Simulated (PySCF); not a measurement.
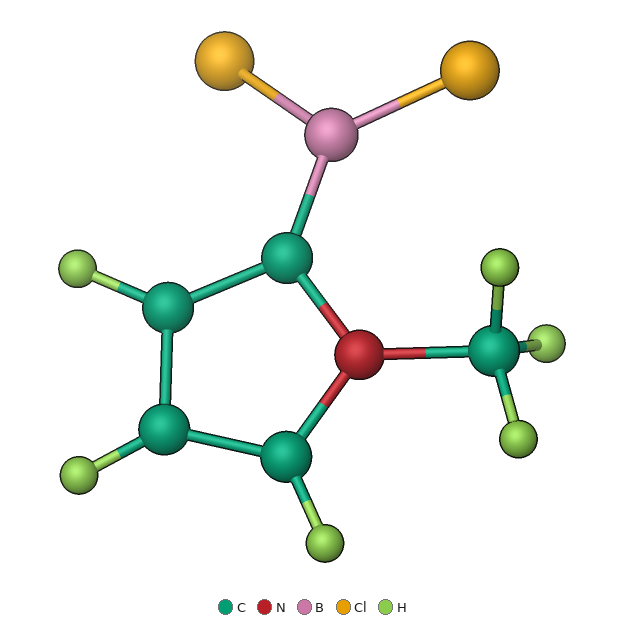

Geometry: a frame of a GFN2-xTB molecular-dynamics simulation, not a minimum. Level of theory: PBE0/pcSseg-1, gas phase (PySCF 2.14.0).

Estimate the HOMO energy (Kohn–Sham orbital).

Answer. −6.84 eV.

Give the dipole moment at this level.

Answer. 4.01 D.

Give the LUMO energy (Kohn–Sham orbital) at this level.

Answer. −1.65 eV.

Time and hardware: the PBE0/pcSseg-1 NMR shielding run behind this (15 atoms in its input) took 98 s of wall time on one thread (processor not recorded).
